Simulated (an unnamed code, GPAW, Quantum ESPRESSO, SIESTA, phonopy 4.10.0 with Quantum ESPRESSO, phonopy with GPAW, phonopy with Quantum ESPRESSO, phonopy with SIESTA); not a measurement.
**LaBS3 (Pm-3m): modes at Γ in several programs**

Is this structure of LaBS3 (Pm-3m) stable at the zone centre, and do the programs agree?

Program: Quantum ESPRESSO 7.5. Level of theory: DFT PBE, scalar-relativistic, plane waves, SSSP efficiency pseudopotentials (first level). Results are calculated unless marked as measured.

The structure was built from a prototype and need not be the compound's stable phase.

### Step 1. Starting point

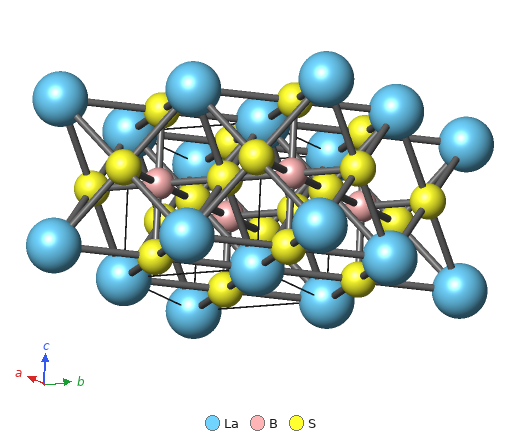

The cell as given, from a free direction (lanthanum blue, boron pink, sulfur yellow). 2×2×1 cells are drawn. Some periodic images of atoms are drawn too.

### Step 2. A first look

A cheap run with smearing and empty bands tells whether the crystal has a gap, which sets the smearing width and the k meshes later on.

This step: DFT PBE, scalar-relativistic, plane waves, PAW; PAW set soft_1 (unnamed code).

input.yaml reads:

```yaml
crystal:
  lattice:
    - [4.0934, 0.0, 0.0]
    - [0.0, 4.0934, 0.0]
    - [0.0, 0.0, 4.0934]
  atoms:
    - { symbol: La, position: [0.0, 0.0, 0.0] }
    - { symbol: B, position: [0.5, 0.5, 0.5] }
    - { symbol: S, position: [0.5, 0.5, 0.0] }
    - { symbol: S, position: [0.5, 0.0, 0.5] }
    - { symbol: S, position: [0.0, 0.5, 0.5] }
kpoints:
  mp_grid: { grid: [4, 4, 4] }
hamiltonian:
  xc: pbe
  pseudopotentials: { kind: paw, paw: { folder: soft_1 } }
scf:
  occupations: { method: gaussian, width: 0.1 }
output:
  forces: true
  stress: true
  eigenvalues: true
```

On the command line:

```sh
> dft run input.yaml --threads 4 --pin off --max-ram 9216MiB --backend cpu --events-out ev --progress --plain --runs-dir out
```

Numbers of over 12 decimals in the logs are rounded to 6 here.

Log:

```text
Engine: dft, aarch64-unknown-linux-gnu
Pseudopotentials: kind: paw
Pseudopotential: La, paw, valence charge 11, recommended cutoff 420 eV (normal), soft_1/La.paw
Pseudopotential: B, paw, valence charge 3, recommended cutoff 420 eV (normal), soft_1/B.paw
Pseudopotential: S, paw, valence charge 6, recommended cutoff 420 eV (normal), soft_1/S.paw
Functional definition: PBE
  parameter kappa = 0.804
  parameter beta = 0.066725
  exchange = pbe_x(kappa = kappa, mu = beta*pi^2/3)
  correlation = pbe_c(beta = beta)
Crystal: 5 atoms, lattice volume = 68.589 Å³
Basis set: ecut = 420 eV, 1357 PW (Γ), exchange–correlation on 60×60×60 points (8 copies of the dense FFT grid, shifted against one another)
Bands: 21, of which v1, the nominal top of the filled ones, is band 16 counted from 1 (15 counted from 0)
Symmetry: 48 space group operations
Space group: Pm-3m (ITA 221), of the structure as read, at distance tolerance 4.1e-5 Å
[...]
--- Forces (eV/Å), atoms counted from 1 ---
  atom   1  La    -0.00000000    -0.00000000     0.00000000
  atom   2  B      0.00000000    -0.00000000     0.00000000
  atom   3  S     -0.00000000    -0.00000000    -0.00000000
  atom   4  S      0.00000000    -0.00000000    -0.00000000
  atom   5  S      0.00000000    -0.00000000     0.00000000
  max |Σ_I F_I| component: 4.08e-30 eV/Å
--- Stress (GPa, compression-positive) ---
       34.722919       0.000000       0.000000
        0.000000      34.722919       0.000000
        0.000000       0.000000      34.722919
  P = ⅓ Tr σ = 34.7229 GPa (347.229 kbar)
--- Band table (eV; the first three rows and the last of 10) ---
  k-point 0: bands = [... 12 lower, 11.8481, 11.8481, 13.9442, 13.9442, 13.9442, 15.2074, 15.2074, 15.7183, ... 1 higher]
  k-point 1: bands = [... 12 lower, 11.2189, 12.3230, 13.0747, 13.0747, 13.4642, 16.0456, 16.1608, 16.9076, ... 1 higher]
  k-point 2: bands = [... 12 lower, 11.1285, 11.1285, 12.1226, 12.1226, 15.7014, 16.5707, 16.6961, 16.8658, ... 1 higher]
  k-point 9: bands = [... 12 lower, 14.0356, 14.4494, 14.4494, 14.4494, 16.1354, 16.1354, 16.1354, 17.2732, ... 1 higher]
[key lines of the parts left out:]
SCF converged after 9 iterations
Free energy (F): -9113.955319 eV
Fermi energy:    14.067042 eV
```

Elapsed: 0.51 s, on 4 threads of Arm Neoverse V2, shared host; peak memory 0.33 GiB.

Numbers from this step:

```yaml
pressure: 34.72 GPa
volume_per_atom: 13.72 Å³
gap_on_the_k_mesh: 0 eV
```

No gap opens on this mesh, so smearing is kept; the start stands at 35 GPa.

### Step 3. The level's own cell, Quantum ESPRESSO PBE

A level has its own equilibrium cell, which is sought here; levels that aren't relaxed below take the first one's cell. Plane waves with SSSP efficiency potentials: the basis doesn't move with the atoms and converges with the cutoff.

This step: DFT PBE, scalar-relativistic, plane waves, SSSP efficiency pseudopotentials (Quantum ESPRESSO 7.5).

relax.py reads:

```python
import os
import numpy as np
from ase.io import read, write
from ase.calculators.espresso import Espresso, EspressoProfile
from ase.constraints import FixSymmetry
from ase.optimize import BFGS
from ase.filters import FrechetCellFilter

def calculator(label):
    return Espresso(profile=EspressoProfile(command='mpirun -n 4 pw.x -nk 4', pseudo_dir=os.path.abspath('pseudo')), directory=label,
                    pseudopotentials={'La': 'La.upf', 'B': 'B.upf', 'S': 'S.upf'}, kpts=(10, 10, 10),
                    input_data=dict(ecutwfc=61.0, ecutrho=488.0, occupations='smearing', smearing='fd', degauss=0.00735, conv_thr=1e-10,
                                    mixing_beta=0.7, electron_maxstep=200, tprnfor=True, tstress=True, disk_io='none'))

atoms = read('POSCAR')
atoms.set_constraint(FixSymmetry(atoms, symprec=1e-3))
atoms.calc = calculator('relax')
opt = BFGS(FrechetCellFilter(atoms), trajectory='relax.traj')
if not opt.run(fmax=0.002, steps=80):
    raise RuntimeError('relaxation not converged')
print('cell', atoms.cell.cellpar().round(4), 'volume per atom', round(atoms.get_volume() / len(atoms), 4))
```

POSCAR reads:

```
La B  S 
 1.0000000000000000
     4.0933999999999999    0.0000000000000000    0.0000000000000000
     0.0000000000000000    4.0933999999999999    0.0000000000000000
     0.0000000000000000    0.0000000000000000    4.0933999999999999
 La  B   S  
   1   1   3
Direct
  0.0000000000000000  0.0000000000000000  0.0000000000000000
  0.5000000000000000  0.5000000000000000  0.5000000000000000
  0.5000000000000000  0.5000000000000000  0.0000000000000000
  0.5000000000000000  0.0000000000000000  0.5000000000000000
  0.0000000000000000  0.5000000000000000  0.5000000000000000
```

On the command line:

```sh
> python relax.py
```

Log:

```text
[clock times left out]
Step          Energy          fmax
BFGS:    0    -7306.680786        3.090384
BFGS:    1    -7307.062287        2.671158
BFGS:    2    -7308.146106        1.000665
BFGS:    3    -7308.353416        0.171104
BFGS:    4    -7308.360365        0.015028
BFGS:    5    -7308.360430        0.000271
cell [ 4.4264  4.4264  4.4264 90.     90.     90.    ] volume per atom 17.3452
```

The steps of the relaxation:

```
step  energy less that of the first step (eV)  volume (Å³)
   1                                   0.0000        68.59
   2                                  -0.3815        70.43
   3                                  -1.4653        79.41
   4                                  -1.6726        85.33
   5                                  -1.6796        86.60
   6                                  -1.6796        86.73
```

```
conventional cell, symmetrised  before  after   change
                         a (Å)   4.093  4.426   +8.1 %
                         b (Å)   4.093  4.426   +8.1 %
                         c (Å)   4.093  4.426   +8.1 %
              volume (Å³/atom)   13.72  17.35  +26.4 %
```

Final coordinates:

```
La B S
1.0
     4.42639    0.00000    0.00000
     0.00000    4.42639    0.00000
     0.00000    0.00000    4.42639
La B S
1 1 3
Direct
  0.00000 0.00000 0.00000
  0.50000 0.50000 0.50000
  0.50000 0.50000 0.00000
  0.50000 0.00000 0.50000
  0.00000 0.50000 0.50000
```

Worked out from the results:

- volume per atom: 17.35 Å³

The cutoff is raised for this step, since the stress converges more slowly than the forces and a low one would shrink the cell.

### Step 4. Displaced cells, Quantum ESPRESSO PBE (own cell)

At the zone centre all cells move alike, so single atoms of the unit cell are moved, by 0.02 Å along the few directions that symmetry leaves unlike.

forces.py reads:

```python
import os
import numpy as np
from ase.io import read, write
from ase.calculators.espresso import Espresso, EspressoProfile
from glob import glob

def calculator(label):
    return Espresso(profile=EspressoProfile(command='mpirun -n 4 pw.x -nk 4', pseudo_dir=os.path.abspath('pseudo')), directory=label,
                    pseudopotentials={'La': 'La.upf', 'B': 'B.upf', 'S': 'S.upf'}, kpts=(10, 10, 10),
                    input_data=dict(ecutwfc=45.0, ecutrho=360.0, occupations='smearing', smearing='fd', degauss=0.00735, conv_thr=1e-10,
                                    mixing_beta=0.7, electron_maxstep=200, tprnfor=True, tstress=False, disk_io='none'))

forces = []
for name in sorted(glob('POSCAR-*')):
    atoms = read(name, format='vasp')
    atoms.calc = calculator(name.replace('POSCAR', 'disp'))
    forces.append(atoms.get_forces())
    print(name, 'energy', round(atoms.get_potential_energy(), 6), 'eV  largest force', round(float(abs(forces[-1]).max()), 5), 'eV/A', flush=True)
np.save('forces.npy', np.array(forces))
```

POSCAR reads:

```
La B  S 
 1.0000000000000000
     4.4263910000000006    0.0000000000000000    0.0000000000000000
     0.0000000000000000    4.4263910000000006    0.0000000000000000
     0.0000000000000000    0.0000000000000000    4.4263910000000006
 La  B   S  
   1   1   3
Direct
  0.0000000000000000  0.0000000000000000  0.0000000000000000
  0.5000000000000000  0.5000000000000000  0.5000000000000000
  0.5000000000000000  0.5000000000000000  0.0000000000000000
  0.5000000000000000  0.0000000000000000  0.5000000000000000
  0.0000000000000000  0.5000000000000000  0.5000000000000000
```

displace.py reads:

```python
import phonopy
from phonopy.interface.calculator import read_crystal_structure, write_supercells_with_displacements

cell, info = read_crystal_structure('POSCAR', interface_mode='vasp')
ph = phonopy.Phonopy(cell, supercell_matrix=[1, 1, 1], primitive_matrix='P')
ph.generate_displacements(distance=0.02)
write_supercells_with_displacements('vasp', ph.supercell, ph.supercells_with_displacements)
ph.save('phonopy_disp.yaml')
print(len(ph.supercells_with_displacements), 'displaced supercells of', len(ph.supercell), 'atoms')
```

On the command line:

```sh
> python displace.py
> python forces.py
```

Log:

```text
POSCAR-001 energy -7308.357113 eV  largest force 0.03942 eV/A
POSCAR-002 energy -7308.359324 eV  largest force 0.1812 eV/A
POSCAR-003 energy -7308.357644 eV  largest force 0.11345 eV/A
```

The largest force components lie between 0.039 and 0.18 eV/Å. The forces are taken at 45 Ry, well under the cutoff of the relaxation, so they carry a larger basis error.

### Step 5. Force constants by phonopy, Quantum ESPRESSO PBE (own cell)

Forces over shifts give the constants, symmetry fills in the rest, and the drift of the forces is removed so that the acoustic modes vanish at Γ.

phonons.py reads:

```python
import numpy as np
import phonopy

ph = phonopy.load('phonopy_disp.yaml', produce_fc=False, is_nac=False)
f = np.load('forces.npy')
ph.forces = f - f.mean(axis=1, keepdims=True)
ph.produce_force_constants()
ph.symmetrize_force_constants()
ph.run_qpoints([[0, 0, 0]])
print('THz', np.round(ph.qpoints.frequencies[0], 3))
ph.set_irreps([0, 0, 0], degeneracy_tolerance=0.05)
ph.show_irreps()
```

On the command line:

```sh
> python phonons.py
```

Log:

```text
THz [-15.99  -15.99  -15.99   -0.      0.      0.      2.743   2.743   2.743
   3.53    3.53    3.53    6.325   6.325   6.325]

-------------------------------
  Irreducible representations
-------------------------------
q-point: [0. 0. 0.]
Point group: m-3m
Point group at q-point: m-3m

Original rotation matrices:

     1         2         3         4         5         6
 --------  --------  --------  --------  --------  --------
  1  0  0  -1  0  0   0 -1  0   0  1  0  -1  0  0   1  0  0
  0  1  0   0 -1  0   1  0  0  -1  0  0   0 -1  0   0  1  0
  0  0  1   0  0 -1   0  0  1   0  0 -1   0  0  1   0  0 -1

     7         8         9        10        11        12
 --------  --------  --------  --------  --------  --------
  0  1  0   0 -1  0   1  0  0  -1  0  0   0 -1  0   0  1  0
 -1  0  0   1  0  0   0 -1  0   0  1  0  -1  0  0   1  0  0
  0  0  1   0  0 -1   0  0 -1   0  0  1   0  0 -1   0  0  1

    13        14        15        16        17        18
 --------  --------  --------  --------  --------  --------
 -1  0  0   1  0  0   0  1  0   0 -1  0   0  0  1   0  0 -1
  0  1  0   0 -1  0   1  0  0  -1  0  0   1  0  0  -1  0  0
  0  0 -1   0  0  1   0  0 -1   0  0  1   0  1  0   0 -1  0

    19        20        21        22        23        24
 --------  --------  --------  --------  --------  --------
  0  0  1   0  0 -1   0  0  1   0  0 -1   0  0  1   0  0 -1
  0 -1  0   0  1  0  -1  0  0   1  0  0   0  1  0   0 -1  0
  1  0  0  -1  0  0   0 -1  0   0  1  0  -1  0  0   1  0  0

    25        26        27        28        29        30
 --------  --------  --------  --------  --------  --------
  0  0 -1   0  0  1   0  0 -1   0  0  1   0  0 -1   0  0  1
  1  0  0  -1  0  0   0 -1  0   0  1  0  -1  0  0   1  0  0
  0 -1  0   0  1  0  -1  0  0   1  0  0   0  1  0   0 -1  0

    31        32        33        34        35        36
 --------  --------  --------  --------  --------  --------
  0  0 -1   0  0  1   0  1  0   0 -1  0   1  0  0  -1  0  0
[...]
37        38        39        40        41        42
 --------  --------  --------  --------  --------  --------
[...]
43        44        45        46        47        48
 --------  --------  --------  --------  --------  --------
[...]
Transformation matrix:

 1.000  0.000  0.000
 0.000  1.000  0.000
 0.000  0.000  1.000

Rotation matrices after transformation matrix:

     E         i        C4        S4       C4^2       sgh
 --------  --------  --------  --------  --------  --------
[...]
C4        S4       C4^2       sgh       C2        sgd
 --------  --------  --------  --------  --------  --------
[...]
C4^2       sgh       C2        sgd       C3        S6
 --------  --------  --------  --------  --------  --------
[...]
C2        sgd       C3        S6        C4        S4
 --------  --------  --------  --------  --------  --------
[...]
C3        S6        C2        sgd       C3        S6
 --------  --------  --------  --------  --------  --------
[...]
C4        S4        C3        S6        C4        S4
 --------  --------  --------  --------  --------  --------
[...]
0  1  0   0 -1  0   0  0  1   0  0 -1   0  0  1   0  0 -1
  1  0  0  -1  0  0   1  0  0  -1  0  0   0 -1  0   0  1  0

    C3        S6        C2        sgd       C3        S6
 --------  --------  --------  --------  --------  --------
  0 -1  0   0  1  0  -1  0  0   1  0  0   0 -1  0   0  1  0
  0  0  1   0  0 -1   0  0  1   0  0 -1   0  0 -1   0  0  1
 -1  0  0   1  0  0   0  1  0   0 -1  0   1  0  0  -1  0  0

    C2        sgd       C3        S6        C4        S4
 --------  --------  --------  --------  --------  --------
 -1  0  0   1  0  0   0  1  0   0 -1  0   1  0  0  -1  0  0
  0  0 -1   0  0  1   0  0 -1   0  0  1   0  0 -1   0  0  1
  0 -1  0   0  1  0  -1  0  0   1  0  0   0  1  0   0 -1  0

Character table:

  1 ( -15.990): T1u
    ( 3,   0.0) ( 3, 180.0) ( 1,   0.0) ( 1, 180.0) ( 1, 180.0) ( 1,   0.0)
    ( 1,   0.0) ( 1, 180.0) ( 1, 180.0) ( 1,   0.0) ( 1, 180.0) ( 1,   0.0)
    ( 1, 180.0) ( 1,   0.0) ( 1, 180.0) ( 1,   0.0) ( 0,   0.0) ( 0,   0.0)
    ( 1, 180.0) ( 1,   0.0) ( 0,   0.0) ( 0,   0.0) ( 1,   0.0) ( 1, 180.0)
    ( 0,   0.0) ( 0,   0.0) ( 1, 180.0) ( 1,   0.0) ( 0,   0.0) ( 0,   0.0)
    ( 1,   0.0) ( 1, 180.0) ( 0,   0.0) ( 0,   0.0) ( 1,   0.0) ( 1, 180.0)
    ( 0,   0.0) ( 0,   0.0) ( 1, 180.0) ( 1,   0.0) ( 0,   0.0) ( 0,   0.0)
    ( 1, 180.0) ( 1,   0.0) ( 0,   0.0) ( 0,   0.0) ( 1,   0.0) ( 1, 180.0)

  4 (  -0.000): T1u
    ( 3,   0.0) ( 3, 180.0) ( 1,   0.0) ( 1, 180.0) ( 1, 180.0) ( 1,   0.0)
    ( 1,   0.0) ( 1, 180.0) ( 1, 180.0) ( 1,   0.0) ( 1, 180.0) ( 1,   0.0)
    ( 1, 180.0) ( 1,   0.0) ( 1, 180.0) ( 1,   0.0) ( 0,   0.0) ( 0,   0.0)
    ( 1, 180.0) ( 1,   0.0) ( 0,   0.0) ( 0,   0.0) ( 1,   0.0) ( 1, 180.0)
    ( 0,   0.0) ( 0,   0.0) ( 1, 180.0) ( 1,   0.0) ( 0,   0.0) ( 0,   0.0)
    ( 1,   0.0) ( 1, 180.0) ( 0,   0.0) ( 0,   0.0) ( 1,   0.0) ( 1, 180.0)
    ( 0,   0.0) ( 0,   0.0) ( 1, 180.0) ( 1,   0.0) ( 0,   0.0) ( 0,   0.0)
    ( 1, 180.0) ( 1,   0.0) ( 0,   0.0) ( 0,   0.0) ( 1,   0.0) ( 1, 180.0)

  7 (   2.743): T1u
[...]
10 (   3.530): T2u
[...]
13 (   6.325): T1u
    ( 3,   0.0) ( 3, 180.0) ( 1,   0.0) ( 1, 180.0) ( 1, 180.0) ( 1,   0.0)
    ( 1,   0.0) ( 1, 180.0) ( 1, 180.0) ( 1,   0.0) ( 1, 180.0) ( 1,   0.0)
    ( 1, 180.0) ( 1,   0.0) ( 1, 180.0) ( 1,   0.0) ( 0,   0.0) ( 0,   0.0)
    ( 1, 180.0) ( 1,   0.0) ( 0,   0.0) ( 0,   0.0) ( 1,   0.0) ( 1, 180.0)
    ( 0,   0.0) ( 0,   0.0) ( 1, 180.0) ( 1,   0.0) ( 0,   0.0) ( 0,   0.0)
    ( 1,   0.0) ( 1, 180.0) ( 0,   0.0) ( 0,   0.0) ( 1,   0.0) ( 1, 180.0)
    ( 0,   0.0) ( 0,   0.0) ( 1, 180.0) ( 1,   0.0) ( 0,   0.0) ( 0,   0.0)
    ( 1, 180.0) ( 1,   0.0) ( 0,   0.0) ( 0,   0.0) ( 1,   0.0) ( 1, 180.0)
```

Worked out from the results:

* highest optical zone-centre mode (no LO-TO term): 211.0 cm⁻¹
* lowest optical zone-centre mode: -533.4 cm⁻¹

No LO-TO term; unit eigenvectors of the mass-weighted matrix. Modes at Γ, with each element's share of the kinetic energy (negative means imaginary):

```
mode  frequency (cm⁻¹)  symmetry  La %  B %  S %
   1            -533.4       T1u     0   81   19
   2            -533.4       T1u     0   81   19
   3            -533.4       T1u     0   81   19
   4               0.0       T1u    56    4   39
   5               0.0       T1u    56    4   39
   6               0.0       T1u    56    4   39
   7              91.5       T1u    43    8   49
   8              91.5       T1u    43    8   49
   9              91.5       T1u    43    8   49
  10             117.8       T2u     0    0  100
  11             117.8       T2u     0    0  100
  12             117.8       T2u     0    0  100
  13             211.0       T1u     1    6   93
  14             211.0       T1u     1    6   93
  15             211.0       T1u     1    6   93
```

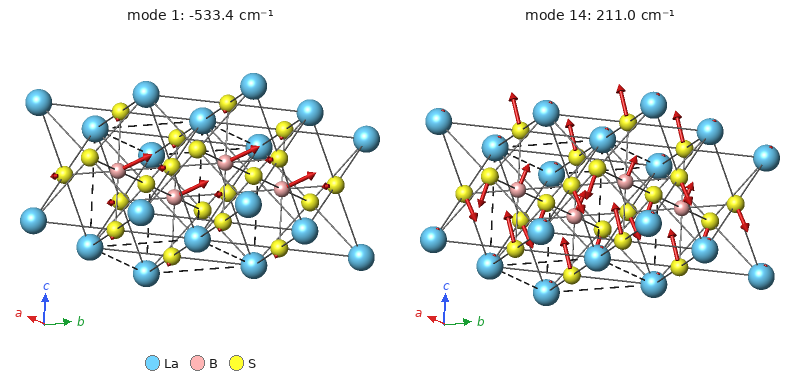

Displacement patterns of modes 1 and 14 at Γ; arrows are exaggerated. 2×2×1 cells are drawn. Some periodic images of atoms are drawn too.

The lowest optical mode at Γ is imaginary, 533i cm⁻¹.

### Step 6. Displaced cells, SIESTA PBE SZP

Strictly confined atomic orbitals (SZP) keep the basis small; forces then carry an error of the basis and a ripple from the real-space grid.

This step: DFT PBE, numerical atomic orbitals (SZP), PseudoDojo norm-conserving pseudopotentials converted to PSML (SIESTA 5.4.2).

forces.py reads:

```python
import os
import numpy as np
from ase.io import read, write
from ase.units import Rydberg
from ase.calculators.siesta import Siesta
from ase.calculators.siesta.parameters import Species
from glob import glob

def calculator(label):
    return Siesta(label='siesta', directory=label, command='mpirun -n 4 siesta < PREFIX.fdf > PREFIX.out', xc='PBE', basis_set='SZP',
                  energy_shift=0.005 * Rydberg, mesh_cutoff=800 * Rydberg, spin='non-polarized', pseudo_path=os.path.abspath('pseudo'), symlink_pseudos=True,
                  species=[Species(symbol=e, basis_set='SZP', pseudopotential=e + '.psml') for e in ['La', 'B', 'S']],
                  fdf_arguments={'kgrid.MonkhorstPack': ['8 0 0 0.0', '0 8 0 0.0', '0 0 8 0.0'], 'SCF.DM.Tolerance': 1e-6, 'MaxSCFIterations': 200, 'SCF.MustConverge': True,
                                 'ElectronicTemperature': '0.1 eV', 'SCF.Mixer.Weight': 0.2, 'SCF.Mixer.History': 8, 'Diag.ParallelOverK': True,
                                 'Grid.CellSampling': ['0.5 0.5 0.0', '0.5 0.0 0.5', '0.0 0.5 0.5']})

forces = []
for name in sorted(glob('POSCAR-*')):
    atoms = read(name, format='vasp')
    atoms.calc = calculator(name.replace('POSCAR', 'disp'))
    forces.append(atoms.get_forces())
    print(name, 'energy', round(atoms.get_potential_energy(), 6), 'eV  largest force', round(float(abs(forces[-1]).max()), 5), 'eV/A', flush=True)
np.save('forces.npy', np.array(forces))
```

POSCAR is that of step 4.

displace.py is that of step 4.

On the command line:

```sh
> python displace.py
> python forces.py
```

Log:

```text
POSCAR-001 energy -1937.449994 eV  largest force 0.06021 eV/A
POSCAR-002 energy -1937.452003 eV  largest force 0.13577 eV/A
POSCAR-003 energy -1937.450181 eV  largest force 0.07724 eV/A
```

Hardware: 4 MPI ranks.

Numbers from this step:

```yaml
net_force_left_over_by_displaced_cell: 1.30e-4, 2.00e-5, 2.00e-5 eV/Å
```

The largest force components lie between 0.060 and 0.14 eV/Å.

[end of part 1 of 2]

[Host names and launcher messages were left out of these logs when they were recorded.]

[Logs are printed without paths, hosts, clocks, repeated set-up lines and the standing remarks that a program may print on its own settings, such as how far it seeks lower states.]

[Hosts, paths, dates, database ids (printed as entryN), source tags and the programs' standing remarks are cut or masked in the printed files.]
